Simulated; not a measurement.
## Two runs on Ga$_{2}$SbP$_{3}$

System: Ga$_{2}$SbP$_{3}$ (P6/mmm, 6 atoms in the cell).
Method of the first run: DFT, PBE, plane waves, PAW, no spin polarisation.

The structure was made by a generator, so it may or may not be a known phase. Text and figures count atoms from 1; the logs count them from 0 in places.

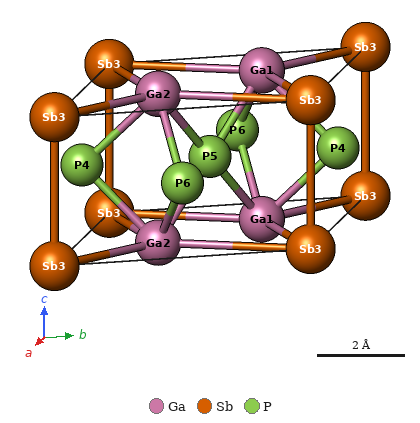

Figure 1. The input geometry (ball-and-stick view of the cell of the calculation, seen slightly off an axis; atoms are numbered from 1 in the order of the input).

The input, the first run:
```yaml
crystal:
  lattice:
    - [6.249519776, 0.0, 0.0]
    - [-3.124759888, 5.4122428875, 0.0]
    - [0.0, 0.0, 3.5199798417]
  atoms:
    - { symbol: Ga, position: [0.3333333333, 0.6666666667, 0.0] }
    - { symbol: Ga, position: [0.6666666667, 0.3333333333, 0.0] }
    - { symbol: Sb, position: [0.0, 0.0, 0.0] }
    - { symbol: P, position: [0.5, 0.0, 0.5] }
    - { symbol: P, position: [0.5, 0.5, 0.5] }
    - { symbol: P, position: [0.0, 0.5, 0.5] }
basis:
  ecutwfc: 420
kpoints:
  mp_grid: { grid: [6, 6, 10] }
hamiltonian:
  xc: pbe
scf:
  occupations: { method: gaussian, width: 0.1 }
  mixing: { preconditioner: kerker_dos }
  algorithm: density_mixing
output:
  forces: true
  eigenvalues: true
  stress: true
```

Command:
```bash
dft run input.yaml --threads 1 --pin off --max-ram 2560MiB --backend cpu --events-out ev --progress --plain --runs-dir out
```

Hardware: 1 thread of Intel Xeon @ 2.90GHz (Ice Lake), 192 GiB of memory available, shared host.

Output, shortened to warnings, some set-up lines, iterations and results (the first run):
```
Basis set: ecut = 420 eV, 2315 PW (Γ), exchange–correlation on 90×90×48 points (8 copies of the dense FFT grid, shifted against one another)
Symmetry: 24 space group operations
k-points: 42 of 360
Initial density: superposition of atomic densities (neutral atoms: chi_scale 0, normalization atom), corrected by the library's trained network
[...]
SCF iter   1: F=—  HF=-16314.594138 eV  |F-HF|=—  |Δ(HF+E_count)|=         —  Δρ=3.52e-3  dr2=1.77e-2  ethr=1.77e-3  ⟨swp⟩=9.0  Hψ=6837  notcnv=0
SCF iter   2: F=—  HF=-16314.587561 eV  |F-HF|=—  |Δ(HF+E_count)|=   6.58e-3  Δρ=1.87e-3  dr2=6.11e-3  ethr=3.17e-5  ⟨swp⟩=2.9  Hψ=2996  notcnv=0
SCF iter   3: F=—  HF=-16314.586544 eV  |F-HF|=—  |Δ(HF+E_count)|=   1.02e-3  Δρ=8.47e-4  dr2=9.28e-4  ethr=1.09e-5  ⟨swp⟩=2.3  Hψ=2178  notcnv=0  defer=1
SCF iter   4: F=—  HF=-16314.585970 eV  |F-HF|=—  |Δ(HF+E_count)|=   5.74e-4  Δρ=2.69e-4  dr2=9.55e-5  ethr=1.66e-6  ⟨swp⟩=2.0  Hψ=2354  notcnv=0  defer=1
SCF iter   5: F=—  HF=-16314.585948 eV  |F-HF|=—  |Δ(HF+E_count)|=   2.26e-5  Δρ=1.60e-4  dr2=2.82e-5  ethr=1.71e-7  ⟨swp⟩=2.8  Hψ=2624  notcnv=0  defer=1
SCF iter   6: F=—  HF=-16314.585949 eV  |F-HF|=—  |Δ(HF+E_count)|=   1.36e-6  Δρ=4.92e-5  dr2=2.50e-6  ethr=5.04e-8  ⟨swp⟩=2.1  Hψ=2367  notcnv=0  defer=1
SCF iter   7: F=—  HF=-16314.585948 eV  |F-HF|=—  |Δ(HF+E_count)|=   4.80e-7  Δρ=1.58e-5  dr2=3.37e-7  ethr=4.47e-9  ⟨swp⟩=2.2  Hψ=2410  notcnv=0  defer=1
SCF iter   8: F=-16314.585948 eV  HF=-16314.585948 eV  |F-HF|=1.03e-8  |Δ(HF+E_count)|=   1.77e-8  Δρ=2.77e-6  dr2=1.24e-8  ethr=1.79e-10  ⟨swp⟩=9.4  Hψ=6518  notcnv=0
SCF 1 converged in 8 iterations: F = -16314.585948 eV  dr2 = 1.24e-8
SCF converged after 8 iterations
Free energy (F): -16314.585948 eV
Harris-Foulkes:  -16314.585948 eV  (|F-HF|=1.03e-8)
Internal energy: -16314.565828 eV  (E = F + TS)
E sigma→0 (E₀):  -16314.575888 eV
Entropy (-TS):   -0.020120 eV (-3.353 meV/atom)
Fermi energy:    9.132158 eV
--- Per-component energies (eV) ---
  E_band       = -219.213064
  E_kinetic    = 641.768406
  E_local      = -5816.199786  (includes V_loc(G=0)·N_el)
  E_nonlocal   = 1311.739663
  E_hartree    = 2684.666582
  E_xc         = -457.870478
  E_vxc        = -390.387442  (∫ρ·V_xc dr)
  E_paw        = -10258.656700  (= ΣΔE_a)
  E_vpaw       = -1335.472258  (= ΣTr[D̂ρ^β])
  E_aug_tail   = -0.000225  (compensation charges beyond the density's cutoff)
  E_ewald      = -4420.013290
  E_smearing   = -0.020120  (= −TS)
  E_closure    = -0.000000  (closes the sum)
  Σ components = -16314.585948   (vs F -16314.585948, Δ=0.00e0)
--- Forces (eV/Å), atoms counted from 1 ---
  atom   1  Ga     0.00000000    -0.00000000    -0.00000000
  atom   2  Ga     0.00000000     0.00000000     0.00000000
  atom   3  Sb     0.00000000     0.00000000     0.00000000
  atom   4  P     -0.00000000    -0.00000000     0.00000000
  atom   5  P     -0.00000000    -0.00000000     0.00000000
  atom   6  P     -0.00000000    -0.00000000     0.00000000
  max |Σ_I F_I| component: 2.31e-18 eV/Å
--- Stress (GPa, compression-positive) ---
        0.020736       0.000000      -0.000000
        0.000000       0.020736      -0.000000
       -0.000000      -0.000000      -0.001001
  P = ⅓ Tr σ = 0.0135 GPa (0.135 kbar)
```

For the second run the input was changed thus:
```diff
-  mp_grid: { grid: [6, 6, 10] }
+  mp_grid: { grid: [6, 6, 10], shift: [0.5, 0.5, 0.5] }
-  mixing: { preconditioner: kerker_dos }
-  algorithm: density_mixing
+  mixing: { preconditioner: none }
+  convergence: { dr2_threshold: 0.0001 }
```

Predict how the results change.

The free energy of the second run is 0.47 meV per atom lower, which comes mainly from the change of mesh; a solver setting shouldn't move a converged energy. The largest force goes from 0.000 to 0.032 eV/Å. The SCF takes 6 iterations against 8. The irreducible k-points go from 42 to 60. On the same kind of shared host the second run took about 2.1 times as long.

Output, shortened to warnings, some set-up lines, iterations and results (the second run):
```
Warning: crystal.symmetry: narrowed to the stabiliser of the k-point mesh — unitary ops 24 → 8; excluded 16 operations that carry a point of the 6×6×10 mesh (shift [0.5, 0.5, 0.5]) off the mesh (the run samples exactly the mesh kpoints.mp_grid names, as under crystal.symmetry.detect: false, and its converged state has the mesh's symmetry, not the crystal's; ε∞, the Born charges and the force …
Warning: scf.convergence.dr2_threshold = 1e-4 eV is looser than this run's default, which is 1e-7 eV or tighter. The error in the forces grows as the threshold's square root, so leave the key out unless less accurate forces are enough
Warning: output.stress: scf.convergence.dr2_threshold = 1e-4 eV is looser than the 6e-10 eV advised for a printed stress (1e-10 eV for each atom of the cell: 6). What an SCF threshold leaves in a stress goes as its square root, and in the free energy as the threshold itself, and one threshold admits the most on a small cell: of the crystals measured, under no hybrid functional and no lock of the …
Basis set: ecut = 420 eV, 2315 PW (Γ), exchange–correlation on 90×90×48 points (8 copies of the dense FFT grid, shifted against one another)
Symmetry: 8 space group operations
k-points: 60 of 360
Initial density: superposition of atomic densities (neutral atoms: chi_scale 0, normalization atom), corrected by the library's trained network
[...]
SCF iter   1: F=—  HF=-16314.599554 eV  |F-HF|=—  |Δ(HF+E_count)|=         —  Δρ=4.18e-3  dr2=3.93e-2  ethr=1.77e-3  ⟨swp⟩=9.1  Hψ=9906  notcnv=0
SCF iter   2: F=—  HF=-16314.602266 eV  |F-HF|=—  |Δ(HF+E_count)|=   2.71e-3  Δρ=4.06e-3  dr2=8.84e-2  ethr=7.02e-5  ⟨swp⟩=3.0  Hψ=4462  notcnv=0  defer=7
SCF iter   3: F=—  HF=-16314.589661 eV  |F-HF|=—  |Δ(HF+E_count)|=   1.26e-2  Δρ=1.25e-3  dr2=6.69e-3  ethr=7.02e-5  ⟨swp⟩=2.0  Hψ=2652  notcnv=0  defer=7
SCF iter   4: F=—  HF=-16314.588748 eV  |F-HF|=—  |Δ(HF+E_count)|=   9.13e-4  Δρ=3.63e-4  dr2=2.14e-4  ethr=1.19e-5  ⟨swp⟩=1.7  Hψ=2124  notcnv=0  defer=4
SCF iter   5: F=-16314.588756 eV  HF=-16314.588746 eV  |F-HF|=9.85e-6  |Δ(HF+E_count)|=   1.79e-6  Δρ=1.32e-4  dr2=1.26e-5  ethr=3.83e-7  ⟨swp⟩=2.6  Hψ=3299  notcnv=0  defer=3
SCF iter   6: F=-16314.588760 eV  HF=-16314.588761 eV  |F-HF|=1.13e-6  |Δ(HF+E_count)|=   1.48e-5  Δρ=4.12e-5  dr2=2.74e-6  ethr=2.26e-8  ⟨swp⟩=7.0  Hψ=8863  notcnv=0
SCF 1 converged in 6 iterations: F = -16314.588760 eV  dr2 = 2.74e-6
SCF converged after 6 iterations
Free energy (F): -16314.588760 eV
Harris-Foulkes:  -16314.588761 eV  (|F-HF|=1.13e-6)
Internal energy: -16314.565778 eV  (E = F + TS)
E sigma→0 (E₀):  -16314.577269 eV
Entropy (-TS):   -0.022981 eV (-3.830 meV/atom)
Fermi energy:    9.185828 eV
--- Per-component energies (eV) ---
  E_band       = -219.380267
  E_kinetic    = 641.663713
  E_local      = -5815.896964  (includes V_loc(G=0)·N_el)
  E_nonlocal   = 1311.669666
  E_hartree    = 2684.474432
  E_xc         = -457.829276
  E_vxc        = -390.337448  (∫ρ·V_xc dr)
  E_paw        = -10258.633835  (= ΣΔE_a)
  E_vpaw       = -1335.465691  (= ΣTr[D̂ρ^β])
  E_aug_tail   = -0.000225  (compensation charges beyond the density's cutoff)
  E_ewald      = -4420.013290
  E_smearing   = -0.022981  (= −TS)
  E_closure    = 0.000000  (closes the sum)
  Σ components = -16314.588760   (vs F -16314.588760, Δ=0.00e0)
--- Forces (eV/Å), atoms counted from 1 ---
  atom   1  Ga    -0.02775399     0.01602377    -0.00000000
  atom   2  Ga     0.02775399    -0.01602377     0.00000000
  atom   3  Sb    -0.00000000     0.00000000     0.00000000
  atom   4  P     -0.00000000     0.00000000     0.00000000
  atom   5  P     -0.00000000     0.00000000     0.00000000
  atom   6  P     -0.00000000     0.00000000     0.00000000
  max |Σ_I F_I| component: 3.47e-18 eV/Å
--- Stress (GPa, compression-positive) ---
        0.300560       0.199990      -0.000000
        0.199990       0.531488       0.000000
       -0.000000       0.000000      -1.131634
  P = ⅓ Tr σ = -0.0999 GPa (-0.999 kbar)
```

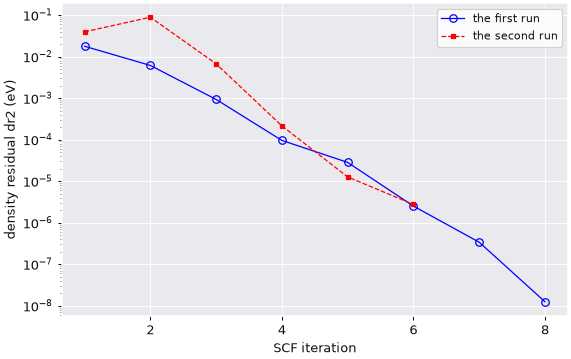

Figure 2. Convergence of the two runs: density residual dr2 against the SCF iteration. The first run takes 8 iterations in all, and the second run takes 6.

The two runs side by side:

```tsv
quantity	the first run	the second run
outcome	converged	converged
free energy per atom (eV)	−2719.0977	−2719.0981
energy per atom, smearing taken to zero (eV)	−2719.0960	−2719.0962
gap on the mesh (eV)	0.00	0.00
pressure (GPa)	0.01	−0.10
largest force (eV/Å)	0.000	0.032
SCF iterations	8	6
irreducible k-points	42	60
plane waves at Γ	2315	2315
wall time (shared host)	12 s	24 s
```

For the second run: These settings are looser than, or depart from, a standard set-up, so the numbers are not reference values for this system. Warnings: the SCF threshold is loose for the printed forces; the SCF threshold is looser than advised for the printed stress; the k-point mesh lowers the symmetry that the run can use.
